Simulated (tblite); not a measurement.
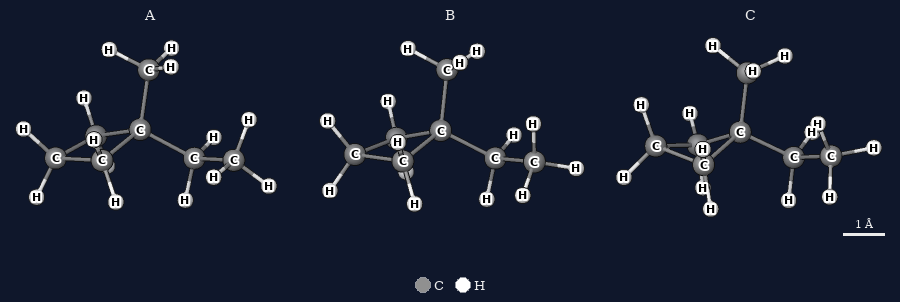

3 geometries from one relaxation of C$_{7}$H$_{14}$, in shuffled order. A ball-and-stick model, seen at a tilt.

Method: GFN2-xTB geometry optimisation, gas phase in tblite. 

Put them in the order of the run, from the start to the converged end.

C, B, A. They are steps 0, 30, 98, at +18.1 kcal/mol, +1.97 kcal/mol relative to the last. The energy falls by 18.1 kcal/mol in 98 geometry steps. An H atom moves most after the best rigid fit: 0.95 Å. Largest moves by element: H 0.95 Å, C 0.32 Å. Among the contacts that change: C–C 1.479 → 1.528 Å, C–C 1.501 → 1.547 Å, C–H 1.117 → 1.093 Å, C–C 1.526 → 1.546 Å. Among the angles between lasting bonds that change: H–C–H 117.0° → 108.9°, H–C–H 116.1° → 108.6°, C–C–H 107.8° → 113.3°. Groups turn about C–C by about 45°, C–C by about 25°, C–C by about 20°. The run took 0.88 s on 1 thread of Arm Neoverse N1, on a shared host.
